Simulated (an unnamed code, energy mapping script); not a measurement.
# Spin model of MnH2O2 monolayer from collinear orders, part 2 of 3

Wanted: the magnetic order of MnH2O2 monolayer, its couplings and an estimate of its ordering temperature, by PBE+U (4 eV).

PBE with U = 4 eV on Mn d, ortho-atomic projectors; plane waves, U on orthogonalised atomic orbitals unless named otherwise, collinear spin, no spin–orbit coupling.

So far. Step 4 (Order 1: parallel, cell A of 10 atoms): The run ends ferromagnetic.

**5. Run 2 (compensated +−; cell A, 10 atoms)**

This order reverses 4 of the 6 neighbours at 3.25 Å, 4 of the 6 neighbours at 5.63 Å and 0 of the 6 neighbours at 6.50 Å, counted for an average magnetic atom.

The input, input.yaml:

```yaml
crystal:
  lattice:
    - [3.250000253, 0.0, 0.0]
    - [-3.250000252, 5.629165562, 0.0]
    - [0.0, 0.0, 18.99616]
  atoms:
    - { symbol: Mn, position: [0.0, 0.0, 0.5], spin: 4.5 }
    - { symbol: Mn, position: [0.0, 0.5, 0.5], spin: -4.5 }
    - { symbol: O, position: [0.666666667, 0.166666666, 0.553299] }
    - { symbol: O, position: [0.666666667, 0.666666667, 0.553299] }
    - { symbol: O, position: [0.333333333, 0.333333334, 0.446701] }
    - { symbol: O, position: [0.333333333, 0.833333333, 0.446701] }
    - { symbol: H, position: [0.333333333, 0.333333334, 0.394817] }
    - { symbol: H, position: [0.333333333, 0.833333333, 0.394817] }
    - { symbol: H, position: [0.666666667, 0.166666666, 0.605183] }
    - { symbol: H, position: [0.666666667, 0.666666667, 0.605183] }
magnetization:
  spin_polarized: true
kpoints:
  mp_grid: { grid: [10, 5, 1] }
hamiltonian:
  xc: pbe
  hubbard:
    sites:
      - { species: Mn, l: d, u_eff: 4.0 }
      - { site: 0, l: d, u_eff: 4.0, starting_ns: [{ spin: up, occupation_matrix: mn1_major }, { spin: down, occupation_matrix: mn1_minor }] }
      - { site: 1, l: d, u_eff: 4.0, starting_ns: [{ spin: up, occupation_matrix: mn1_minor }, { spin: down, occupation_matrix: mn1_major }] }
    projectors: ortho-atomic
    occupation_matrices:
      mn1_major:
        matrix:
          - [0.996, 0.0, 0.0, 0.0, 0.0]
          - [0.0, 0.996, 0.0, 0.0, 0.004]
          - [0.0, 0.0, 0.996, 0.004, 0.0]
          - [0.0, 0.0, 0.004, 0.993, 0.0]
          - [0.0, 0.004, 0.0, 0.0, 0.993]
      mn1_minor:
        matrix:
          - [0.014, 0.0, 0.0, 0.0, 0.0]
          - [0.0, 0.074, 0.0, 0.0, -0.038]
          - [0.0, 0.0, 0.074, -0.038, 0.0]
          - [0.0, 0.0, -0.038, 0.058, 0.0]
          - [0.0, -0.038, 0.0, 0.0, 0.058]
scf:
  occupations: { method: fermi_dirac, width: 0.05 }
output:
  eigenvalues: true
  write_density: true
  write_potential: true
  elf: true
  volumetric_format: npy
```

Launch:

```sh
$ dft run input.yaml --threads 4 --pin off --max-ram 8192MiB --backend cpu --events-out ev --progress --plain --runs-dir out
```

Numbers of over 12 decimals in the logs are rounded to 6 here.

Output:

```text
[...]
Crystal: 10 atoms, lattice volume = 347.531 Å³
Basis set: ecut = 420 eV, 6843 PW (Γ)
Bands: 44, of which v1, the nominal top of the filled ones, is band 29 counted from 1 (28 counted from 0)
Symmetry: 4 space group operations
[...]
k-points: 18 of 50
[...]
Starting moments: Σ|m| = 9 μB on 2 of 10 sites
Starting magnetic order: antiferromagnet; a translation exchanges its spin sublattices: spin-degenerate at every k-point
[...]
the translation (0, 0.5, 0) carries every atom to within crystal.symmetry.tolerance of an atom of its element with the starting moment reversed, but both spin channels are solved: the dense FFT box has an odd point count along it
SCF iter   1: F=—  HF=-10136.801115 eV  |F-HF|=—  |Δ(HF+E_count)|=         —  Δρ=4.27e-2 (↑4.27e-2 ↓4.27e-2)  dr2=2.45e1  dr2_m=8.14e-1  M=0.000 μB ∫|m|=9.740 μB  β_m=1.00  ethr=3.10e-3  ⟨swp⟩=7.5  Hψ=7598  notcnv=0  defer=15
[...]
SCF iter  12: F=-10130.230282 eV  HF=-10130.230282 eV  |F-HF|=1.67e-9  |Δ(HF+E_count)|=   1.32e-9  Δρ=1.04e-6 (↑1.02e-6 ↓1.04e-6)  dr2=3.27e-9  dr2_m=2.18e-9  M=-0.000 μB ∫|m|=9.701 μB  ethr=1.72e-10  ⟨swp⟩=4.0  Hψ=4507  notcnv=0
SCF 1 converged in 12 iterations: F = -10130.230282 eV  dr2 = 3.27e-9
[...]
SCF converged after 12 iterations
Magnetization: -0.0000 μB (29.0000 up, 29.0000 down)
Absolute magnetization: 9.7021 μB (∫|ρ↑−ρ↓|, with the PAW one-centre terms)
[...]
Per-site moments (μB) at R_I (Å): [(4.189763, 0.879500), (-4.189763, 0.879500), (0.00983321, 0.406559), (-0.00983202, 0.406559), (-0.00983202, 0.406559), (0.00983321, 0.406559), (-0.00146206, 0.406559), (0.00146206, 0.406559), (0.00146206, 0.406559), (-0.00146206, 0.406559)]
Free energy (F): -10130.230282 eV
[...]
Internal energy: -10130.230278 eV  (E = F + TS)
E sigma→0 (E₀):  -10130.230280 eV
Entropy (-TS):   -0.000004 eV (-0.000 meV/atom)
Fermi energy:    0.451556 eV
[...]
--- Specified on-site occupations, and those of the state reported ---
  electrons in the specified blocks: 10.5040 specified, 10.5077 found
[...]
--- Band table (eV; the first three rows and the last of 36) ---
  k-point 0 ↑: bands = [... 25 lower, -2.6220, -2.6137, -0.5624, -0.1189, 0.9181, 1.4049, 2.4609, 3.3154, ... 11 higher]
  k-point 1 ↑: bands = [... 25 lower, -2.6033, -2.4414, -0.7085, -0.1048, 1.1769, 1.5801, 2.6637, 3.4899, ... 11 higher]
  k-point 2 ↑: bands = [... 25 lower, -2.5801, -2.3493, -0.9537, -0.0817, 1.8256, 2.0714, 2.7359, 2.8925, ... 11 higher]
  k-point 17 ↓: bands = [... 25 lower, -2.9712, -2.5148, -0.9610, -0.6562, 4.1847, 4.2372, 4.5066, 4.5101, ... 11 higher]
Occupation matrices written to <dir>
```

Run time: 14 s. Hardware: 4 threads of Arm Neoverse V1, shared host; peak memory 1.2 GiB; 54 s of CPU time.

Spin moment in the sphere by atom:

| atom | spin moment in the sphere (μB) |
| --- | --- |
| Mn1 | 4.19 |
| Mn2 | -4.19 |
| O3 | 0.01 |
| O4 | -0.01 |
| O5 | -0.01 |
| O6 | 0.01 |
| H7 | 0.00 |
| H8 | 0.00 |
| H9 | 0.00 |
| H10 | 0.00 |

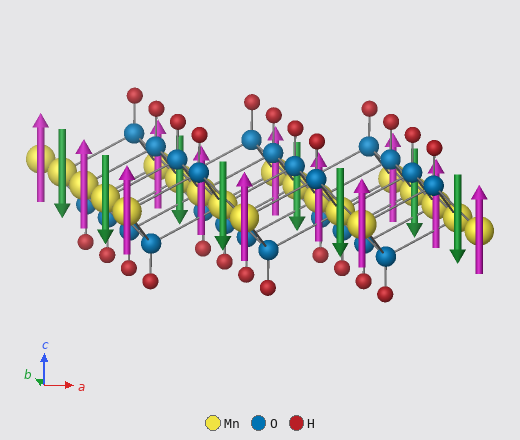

Spin moment in the sphere as arrows, the longest 4.19 μB. Up and down stand for the sign. Arrows give size and sign along the axis of quantisation, drawn up and down the page. The two directions have two colours. 3×2×1 cells are drawn. Some periodic images of atoms are drawn too.

The run ends antiferromagnetic, 8.87 meV a magnetic atom below the parallel order of its cell.

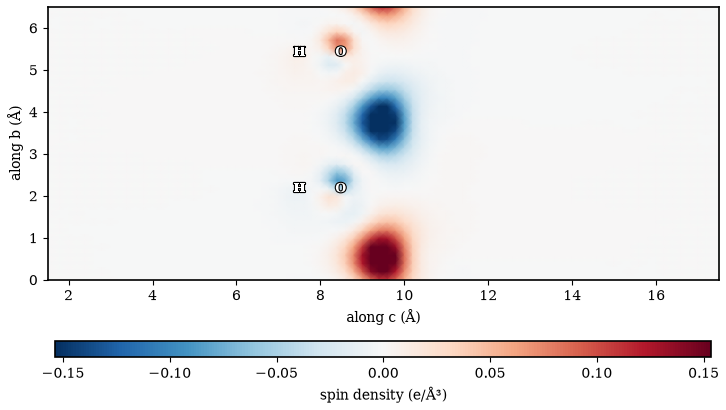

Spin density in the cb plane at fractional x = 0.333, with atoms of O and H within 0.2 Å of it. The far vacuum is left out of the map.

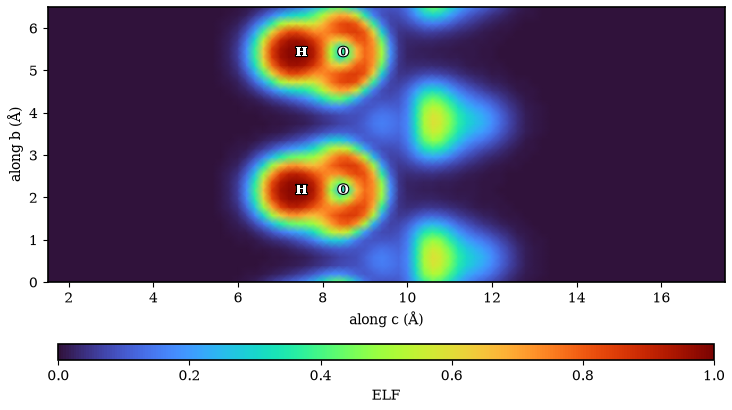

ELF in the cb plane at fractional x = 0.333, with atoms of O and H within 0.2 Å of it. It is the smooth field of the valence electrons, not physical close to the nuclei. The far vacuum is left out of the map.

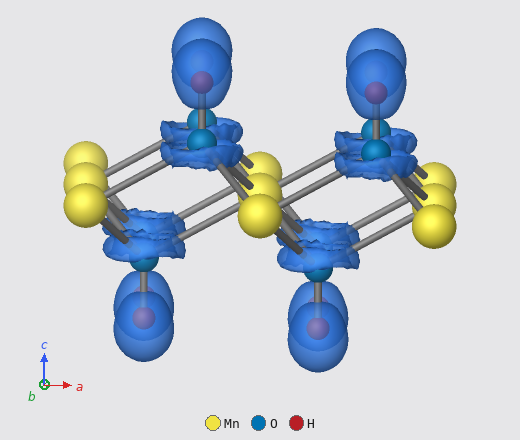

Surface of ELF = 0.85. 2×1×1 cells are drawn.

**6. Another try at this order**

The input is changed once more, to see how this run answers a poor choice.

input.yaml: that of step 5 with these lines changed.

```diff
@@ -45,7 +45,5 @@
   occupations: { method: fermi_dirac, width: 0.05 }
+  max_iter: 100
 output:
   eigenvalues: true
-  write_density: true
-  write_potential: true
-  elf: true
-  volumetric_format: npy
+ENCUT: 0.3
```

Output:

```text
Error: YAML parse error: error: line 49 column 1: unknown field `ENCUT`, expected one of crystal, accuracy, basis, kpoints, hamiltonian, magnetization, projection, total_charge, correlation, batch, efield, external_charges, scf, relax, neb, saddle, md, ramp, phonons, dielectric, real_time, elastic, magnetic_configurations, gw, evaluate, workflow, output, checkpoint, execution
  --> <input>:49:1
   |
47 | output:
48 |   eigenvalues: true
49 | ENCUT: 0.3
   | ^ unknown field `ENCUT`, expected one of crystal, accuracy, basis, kpoints, hamiltonian, magnetization, projection, total_charge, correlation, batch, efield, external_charges, scf, relax, neb, saddle, md, ramp, phonons, dielectric, real_time, elastic, magnetic_configurations, gw, evaluate, workflow, output, checkpoint, execution
```

The job ended after 0.02 s (4 threads; peak memory 0.024 GiB).

The program refused the input before any cycle.

The program's message: “Error: YAML parse error: error: line 49 column 1: unknown field `ENCUT`, expected one of crystal, accuracy, basis, kpoints, hamiltonian, magnetization, projection, total_charge, correlation, batch, ef …”

The change that led to it: ENCUT = 0.3.

**7. Order 3: parallel, cell B of 15 atoms**

A new cell needs its own zero of energy.

The input, input.yaml:

```yaml
crystal:
  lattice:
    - [3.250000253, 0.0, 0.0]
    - [-4.875000378, 8.443748343, 0.0]
    - [0.0, 0.0, 18.99616]
  atoms:
    - { symbol: Mn, position: [0.0, 0.0, 0.5], spin: 4.5 }
    - { symbol: Mn, position: [0.0, 0.333333333, 0.5], spin: 4.5 }
    - { symbol: Mn, position: [0.0, 0.666666667, 0.5], spin: 4.5 }
    - { symbol: O, position: [0.666666667, 0.111111111, 0.553299] }
    - { symbol: O, position: [0.666666667, 0.444444444, 0.553299] }
    - { symbol: O, position: [0.666666667, 0.777777778, 0.553299] }
    - { symbol: O, position: [0.333333333, 0.222222222, 0.446701] }
    - { symbol: O, position: [0.333333333, 0.555555556, 0.446701] }
    - { symbol: O, position: [0.333333333, 0.888888889, 0.446701] }
    - { symbol: H, position: [0.333333333, 0.222222222, 0.394817] }
    - { symbol: H, position: [0.333333333, 0.555555556, 0.394817] }
    - { symbol: H, position: [0.333333333, 0.888888889, 0.394817] }
    - { symbol: H, position: [0.666666667, 0.111111111, 0.605183] }
    - { symbol: H, position: [0.666666667, 0.444444444, 0.605183] }
    - { symbol: H, position: [0.666666667, 0.777777778, 0.605183] }
magnetization:
  spin_polarized: true
kpoints:
  mp_grid: { grid: [9, 3, 1] }
hamiltonian:
  xc: pbe
  hubbard:
    sites:
      - { species: Mn, l: d, u_eff: 4.0 }
      - { site: 0, l: d, u_eff: 4.0, starting_ns: [{ spin: up, occupation_matrix: mn1_major }, { spin: down, occupation_matrix: mn1_minor }] }
      - { site: 1, l: d, u_eff: 4.0, starting_ns: [{ spin: up, occupation_matrix: mn1_major }, { spin: down, occupation_matrix: mn1_minor }] }
      - { site: 2, l: d, u_eff: 4.0, starting_ns: [{ spin: up, occupation_matrix: mn1_major }, { spin: down, occupation_matrix: mn1_minor }] }
    projectors: ortho-atomic
    occupation_matrices:
      mn1_major:
        matrix:
          - [0.996, 0.0, 0.0, 0.0, 0.0]
          - [0.0, 0.996, 0.0, 0.0, 0.004]
          - [0.0, 0.0, 0.996, 0.004, 0.0]
          - [0.0, 0.0, 0.004, 0.993, 0.0]
          - [0.0, 0.004, 0.0, 0.0, 0.993]
      mn1_minor:
        matrix:
          - [0.014, 0.0, 0.0, 0.0, 0.0]
          - [0.0, 0.074, 0.0, 0.0, -0.038]
          - [0.0, 0.0, 0.074, -0.038, 0.0]
          - [0.0, 0.0, -0.038, 0.058, 0.0]
          - [0.0, -0.038, 0.0, 0.0, 0.058]
scf:
  occupations: { method: fermi_dirac, width: 0.05 }
output:
  eigenvalues: true
```

Output:

```text
[...]
Crystal: 15 atoms, lattice volume = 521.296 Å³
Basis set: ecut = 420 eV, 10267 PW (Γ)
Bands: 66, of which v1, the nominal top of the filled ones, is band 44 counted from 1 (43 counted from 0)
Symmetry: 12 space group operations
[...]
k-points: 10 of 27
[...]
Starting moments: Σ|m| = 13.5 μB on 3 of 15 sites
[...]
k-point 1 ↑: bands = [... 40 lower, -2.7417, -2.6557, -2.6153, -2.5379, -2.4129, -1.4125, -0.9184, -0.2743, ... 18 higher]
  k-point 2 ↑: bands = [... 40 lower, -2.7281, -2.6557, -2.5694, -2.5379, -2.3728, -1.2777, -1.0576, -0.3381, ... 18 higher]
  k-point 9 ↓: bands = [... 40 lower, 4.5751, 4.7574, 4.8775, 4.8775, 4.8923, 4.8923, 5.1771, 5.1771, ... 18 higher]
Occupation matrices written to <dir>
[key lines of the parts left out:]
SCF converged after 12 iterations
Magnetization: 15.0000 μB (51.0000 up, 36.0000 down)
Free energy (F): -15195.318527 eV
Fermi energy:    0.477943 eV
```

Run time: 19 s. Hardware: 4 threads; peak memory 1.5 GiB.

The run ends ferromagnetic. For each magnetic atom its energy differs from the parallel run of the first cell by 0.11 meV, an error that one common reference would have brought in.

**8. Uncompensated ++− start in cell B (15 atoms)**

This order reverses 2.67 of the 6 neighbours at 3.25 Å, 4 of the 6 neighbours at 5.63 Å and 2.67 of the 6 neighbours at 6.50 Å, counted for an average magnetic atom.

input.yaml: that of step 7 with these lines changed.

```diff
@@ -8,3 +8,3 @@
     - { symbol: Mn, position: [0.0, 0.333333333, 0.5], spin: 4.5 }
-    - { symbol: Mn, position: [0.0, 0.666666667, 0.5], spin: 4.5 }
+    - { symbol: Mn, position: [0.0, 0.666666667, 0.5], spin: -4.5 }
     - { symbol: O, position: [0.666666667, 0.111111111, 0.553299] }
@@ -32,3 +32,3 @@
       - { site: 1, l: d, u_eff: 4.0, starting_ns: [{ spin: up, occupation_matrix: mn1_major }, { spin: down, occupation_matrix: mn1_minor }] }
-      - { site: 2, l: d, u_eff: 4.0, starting_ns: [{ spin: up, occupation_matrix: mn1_major }, { spin: down, occupation_matrix: mn1_minor }] }
+      - { site: 2, l: d, u_eff: 4.0, starting_ns: [{ spin: up, occupation_matrix: mn1_minor }, { spin: down, occupation_matrix: mn1_major }] }
     projectors: ortho-atomic
```

Output:

```text
[...]
Crystal: 15 atoms, lattice volume = 521.296 Å³
Basis set: ecut = 420 eV, 10267 PW (Γ)
Bands: 66, of which v1, the nominal top of the filled ones, is band 44 counted from 1 (43 counted from 0)
Symmetry: 4 space group operations
[...]
k-points: 10 of 27
[...]
Starting moments: Σ|m| = 13.5 μB on 3 of 15 sites
[...]
k-point 1 ↑: bands = [... 40 lower, -2.5983, -2.4043, -1.1671, -0.4933, -0.1231, -0.0315, 1.1945, 1.6027, ... 18 higher]
  k-point 2 ↑: bands = [... 40 lower, -2.5341, -2.4040, -1.1470, -0.4314, -0.3150, -0.2519, 1.1934, 1.6100, ... 18 higher]
  k-point 9 ↓: bands = [... 40 lower, -0.5122, 3.7268, 3.7355, 4.3154, 4.3478, 4.7848, 4.8543, 4.8817, ... 18 higher]
Occupation matrices written to <dir>
[key lines of the parts left out:]
SCF converged after 12 iterations
Magnetization: 5.0000 μB (46.0000 up, 41.0000 down)
Free energy (F): -15195.339800 eV
Fermi energy:    0.452801 eV
```

The job ended after 18 s (4 threads; peak memory 1.5 GiB).

The run ends ferrimagnetic, 7.10 meV a magnetic atom below the parallel order of its cell.

**9. Run 5 (parallel; cell C, 15 atoms)**

The parallel order again, as the reference for this cell.

This run holds the same structure in another cell (a 3.250 → 5.629 Å, γ 120.0 → 30.0°).

The input, input.yaml:

```yaml
crystal:
  lattice:
    - [1.0e-09, 5.629165562, 0.0]
    - [-4.875000378, 8.443748343, 0.0]
    - [0.0, 0.0, 18.99616]
  atoms:
    - { symbol: Mn, position: [0.0, 0.0, 0.5], spin: 4.5 }
    - { symbol: Mn, position: [0.0, 0.333333333, 0.5], spin: 4.5 }
    - { symbol: Mn, position: [0.0, 0.666666667, 0.5], spin: 4.5 }
    - { symbol: O, position: [0.666666667, 0.666666666, 0.553299] }
    - { symbol: O, position: [0.666666667, 0.0, 0.553299] }
    - { symbol: O, position: [0.666666667, 0.333333333, 0.553299] }
    - { symbol: O, position: [0.333333333, 0.0, 0.446701] }
    - { symbol: O, position: [0.333333333, 0.333333334, 0.446701] }
    - { symbol: O, position: [0.333333333, 0.666666667, 0.446701] }
    - { symbol: H, position: [0.333333333, 0.0, 0.394817] }
    - { symbol: H, position: [0.333333333, 0.333333334, 0.394817] }
    - { symbol: H, position: [0.333333333, 0.666666667, 0.394817] }
    - { symbol: H, position: [0.666666667, 0.666666666, 0.605183] }
    - { symbol: H, position: [0.666666667, 0.0, 0.605183] }
    - { symbol: H, position: [0.666666667, 0.333333333, 0.605183] }
magnetization:
  spin_polarized: true
kpoints:
  mp_grid: { grid: [9, 9, 1] }
hamiltonian:
  xc: pbe
  hubbard:
    sites:
      - { species: Mn, l: d, u_eff: 4.0 }
      - { site: 0, l: d, u_eff: 4.0, starting_ns: [{ spin: up, occupation_matrix: mn1_major }, { spin: down, occupation_matrix: mn1_minor }] }
      - { site: 1, l: d, u_eff: 4.0, starting_ns: [{ spin: up, occupation_matrix: mn1_major }, { spin: down, occupation_matrix: mn1_minor }] }
      - { site: 2, l: d, u_eff: 4.0, starting_ns: [{ spin: up, occupation_matrix: mn1_major }, { spin: down, occupation_matrix: mn1_minor }] }
    projectors: ortho-atomic
    occupation_matrices:
      mn1_major:
        matrix:
          - [0.996, 0.0, 0.0, 0.0, 0.0]
          - [0.0, 0.996, 0.0, 0.0, 0.004]
          - [0.0, 0.0, 0.996, 0.004, 0.0]
          - [0.0, 0.0, 0.004, 0.993, 0.0]
          - [0.0, 0.004, 0.0, 0.0, 0.993]
      mn1_minor:
        matrix:
          - [0.014, 0.0, 0.0, 0.0, 0.0]
          - [0.0, 0.074, 0.0, 0.0, -0.038]
          - [0.0, 0.0, 0.074, -0.038, 0.0]
          - [0.0, 0.0, -0.038, 0.058, 0.0]
          - [0.0, -0.038, 0.0, 0.0, 0.058]
scf:
  occupations: { method: fermi_dirac, width: 0.05 }
output:
  eigenvalues: true
```

Output:

```text
[...]
Crystal: 15 atoms, lattice volume = 521.296 Å³
Basis set: ecut = 420 eV, 10251 PW (Γ)
Bands: 66, of which v1, the nominal top of the filled ones, is band 44 counted from 1 (43 counted from 0)
Symmetry: 36 space group operations
[...]
k-points: 12 of 81
[...]
Starting moments: Σ|m| = 13.5 μB on 3 of 15 sites
[...]
k-point 1 ↑: bands = [... 40 lower, -2.9322, -2.7278, -2.7082, -2.6842, -2.6356, -1.0400, -0.9849, -0.8433, ... 18 higher]
  k-point 2 ↑: bands = [... 40 lower, -2.9860, -2.6757, -2.6544, -2.5837, -2.4938, -1.1759, -0.9943, -0.7646, ... 18 higher]
  k-point 11 ↓: bands = [... 40 lower, 3.1796, 3.1796, 4.2290, 4.2290, 4.2290, 4.6411, 4.6411, 4.6411, ... 18 higher]
Occupation matrices written to <dir>
[key lines of the parts left out:]
SCF converged after 12 iterations
Magnetization: 15.0000 μB (51.0000 up, 36.0000 down)
Free energy (F): -15195.318933 eV
Fermi energy:    0.487167 eV
```

The job ended after 23 s (4 threads; peak memory 1.7 GiB).

The run ends ferromagnetic. For each magnetic atom its energy differs from the parallel run of the first cell by -0.03 meV, an error that one common reference would have brought in.

**10. Order 6: uncompensated ++−, cell C of 15 atoms**

This order reverses 4 of the 6 neighbours at 3.25 Å, 0 of the 6 neighbours at 5.63 Å and 4 of the 6 neighbours at 6.50 Å, counted for an average magnetic atom.

input.yaml: that of step 9 with these lines changed.

```diff
@@ -8,3 +8,3 @@
     - { symbol: Mn, position: [0.0, 0.333333333, 0.5], spin: 4.5 }
-    - { symbol: Mn, position: [0.0, 0.666666667, 0.5], spin: 4.5 }
+    - { symbol: Mn, position: [0.0, 0.666666667, 0.5], spin: -4.5 }
     - { symbol: O, position: [0.666666667, 0.666666666, 0.553299] }
@@ -32,3 +32,3 @@
       - { site: 1, l: d, u_eff: 4.0, starting_ns: [{ spin: up, occupation_matrix: mn1_major }, { spin: down, occupation_matrix: mn1_minor }] }
-      - { site: 2, l: d, u_eff: 4.0, starting_ns: [{ spin: up, occupation_matrix: mn1_major }, { spin: down, occupation_matrix: mn1_minor }] }
+      - { site: 2, l: d, u_eff: 4.0, starting_ns: [{ spin: up, occupation_matrix: mn1_minor }, { spin: down, occupation_matrix: mn1_major }] }
     projectors: ortho-atomic
```

Output:

```text
[...]
Crystal: 15 atoms, lattice volume = 521.296 Å³
Basis set: ecut = 420 eV, 10251 PW (Γ)
Bands: 66, of which v1, the nominal top of the filled ones, is band 44 counted from 1 (43 counted from 0)
Symmetry: 12 space group operations
[...]
k-points: 12 of 81
[...]
Starting moments: Σ|m| = 13.5 μB on 3 of 15 sites
[...]
k-point 1 ↑: bands = [... 40 lower, -2.6055, -2.5423, -0.9191, -0.8588, -0.3767, -0.3175, 0.9878, 1.4555, ... 18 higher]
  k-point 2 ↑: bands = [... 40 lower, -2.5897, -2.4018, -0.9574, -0.7763, -0.4894, -0.3410, 1.2944, 1.6801, ... 18 higher]
  k-point 11 ↓: bands = [... 40 lower, -0.6362, 3.1036, 3.1083, 3.1083, 3.1223, 3.2477, 3.2477, 4.4291, ... 18 higher]
Occupation matrices written to <dir>
[key lines of the parts left out:]
SCF converged after 12 iterations
Magnetization: 5.0000 μB (46.0000 up, 41.0000 down)
Free energy (F): -15195.350078 eV
Fermi energy:    0.426875 eV
```

The job ended after 22 s (4 threads; peak memory 1.7 GiB; 83 s of CPU time).

The run ends ferrimagnetic, 10.39 meV a magnetic atom below the parallel order of its cell.

[end of part 2 of 3]

[Logs and program files are shortened in this print: banners, set-up blocks, solver, clock and traceback lines can be left out without a mark of their own.]

[Logs are printed without paths, hosts, clocks, repeated set-up lines and the standing remarks that a program may print on its own settings, such as how far it seeks lower states.]

[Hosts, paths, dates, database ids (printed as entryN), source tags and the programs' standing remarks are cut or masked in the printed files.]

[Where a cell is said to come from a database of computed structures, the database is the Materials Project.]
